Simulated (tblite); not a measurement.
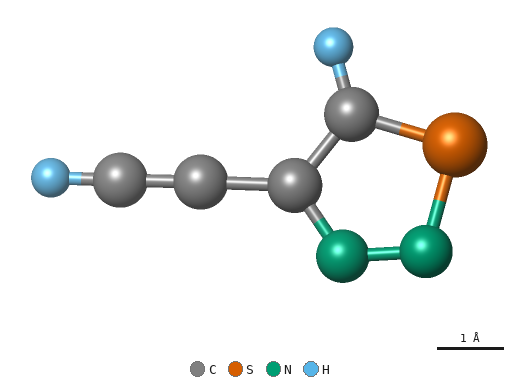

This is the input geometry for a relaxation of C4H2N2S. The picture is a ball-and-stick view, seen face on.

Theory: GFN2-xTB geometry optimisation, gas phase in tblite.

```xyz
9

C     2.5178   -0.2141    0.1986
C     1.2917   -0.2062    0.1145
C    -0.1418   -0.2070    0.0420
C    -0.9449    0.8705   -0.2712
S    -2.5432    0.4724   -0.2546
N    -2.1984   -1.1214    0.1376
N    -0.9358   -1.2324    0.2367
H     3.5751   -0.2151    0.2529
H    -0.6068    1.8594   -0.4817
```

Question: Where does the relaxation end?

Answer: The atom that moves furthest after the best rigid fit is N6 (0.079 Å). By element the largest moves are N 0.079 Å, H 0.074 Å, C 0.056 Å, S 0.034 Å. Some distances before and after: C4–S5 1.647 → 1.701 Å, C3–N7 1.311 → 1.353 Å, C1–C2 1.229 → 1.200 Å, C2–C3 1.435 → 1.408 Å. Among the angles between lasting bonds that change: C3–N7–N6 121.4° → 115.0°, S5–N6–N7 107.8° → 113.6°, C4–C3–N7 107.0° → 112.0°. After 24 geometry steps the energy has fallen by 28.9 kJ/mol.

History of the run:

| step | E − E(0), kJ/mol |
| --- | --- |
| 0 | 0.00 |
| 1 | -7.87 |
| 2 | -18.38 |
| 3 | -24.60 |
| 4 | -26.19 |
| 5 | -27.67 |
| 6 | -28.61 |
| 7 | -28.72 |
| 8 | -28.75 |
| 9 | -28.77 |
| 10 | -28.79 |
| 11 | -28.80 |
| 12 | -28.80 |
| 13 | -28.81 |
| 14 | -28.81 |
| 15 | -28.82 |
| 16 | -28.82 |
| 17 | -28.83 |
| 18 | -28.83 |
| 19 | -28.84 |
| 20 | -28.85 |
| 21 | -28.86 |
| 22 | -28.87 |
| 23 | -28.87 |
| 24 | -28.87 |

Final geometry:

```xyz
9

C     2.4634   -0.2242    0.1912
C     1.2655   -0.2051    0.1192
C    -0.1399   -0.1819    0.0334
C    -0.9185    0.9183   -0.2750
S    -2.5509    0.4392   -0.2544
N    -2.1199   -1.1214    0.1435
N    -0.8888   -1.2869    0.2545
H     3.5099   -0.2498    0.2575
H    -0.6072    1.9179   -0.4951
```

The end point in the same view:

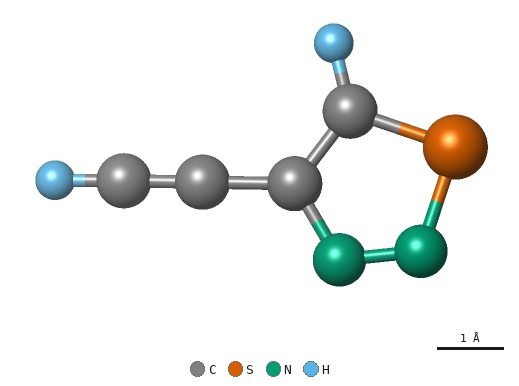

Timing: the GFN2-xTB geometry optimisation behind this (9 atoms in its input) took 0.1 s (wall time) on one thread of Arm Neoverse V1, with a peak memory of 0.18 GiB. The host was shared, so the time is rough.
